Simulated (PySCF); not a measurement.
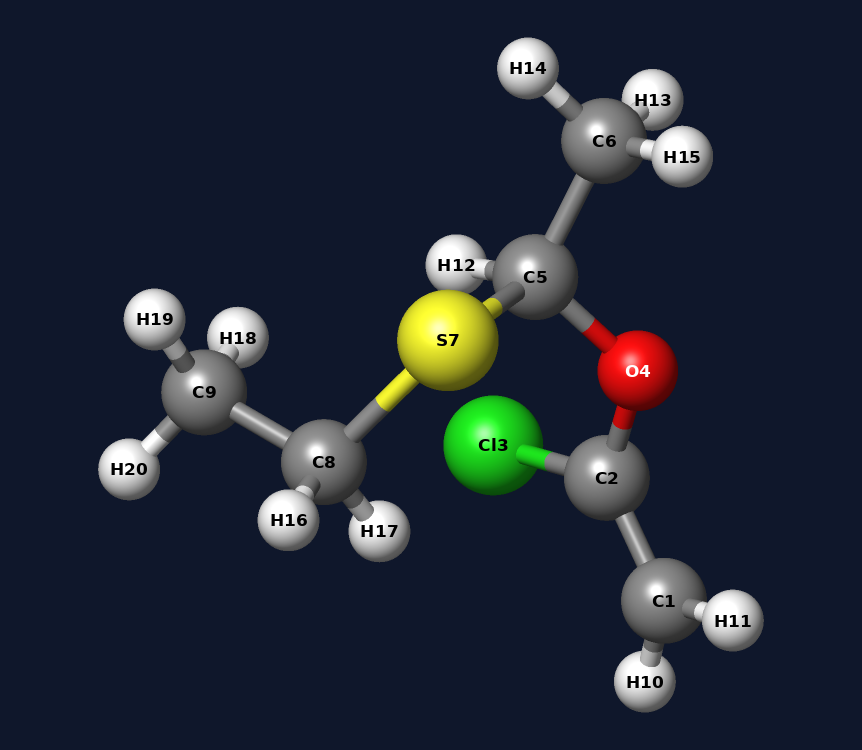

Every bond is drawn as one stick. The computed structure is the end point of a GFN2-xTB optimisation. No frequency run is at hand to confirm it as a minimum. Method: PBE0/pcSseg-1 (PySCF 2.14.0).

List the Mayer bond orders of C1–C2, C2–Cl3, C2–O4, O4–C5, C5–C6, C5–S7, S7–C8, C8–C9 (bonds between heavy atoms, one of each equivalent set).

```tsv
bond	Mayer order	length (Å)
C1–C2	1.87	1.323
C2–Cl3	1.00	1.757
C2–O4	1.05	1.337
O4–C5	0.84	1.411
C5–C6	1.04	1.516
C5–S7	1.04	1.842
S7–C8	1.00	1.829
C8–C9	1.03	1.516
```

The PBE0/pcSseg-1 NMR shielding run behind this (20 atoms in its input) took 2.2 min on one thread of Intel Xeon at 2.5 GHz, with a peak memory of 1 GiB. The host was shared with other jobs.
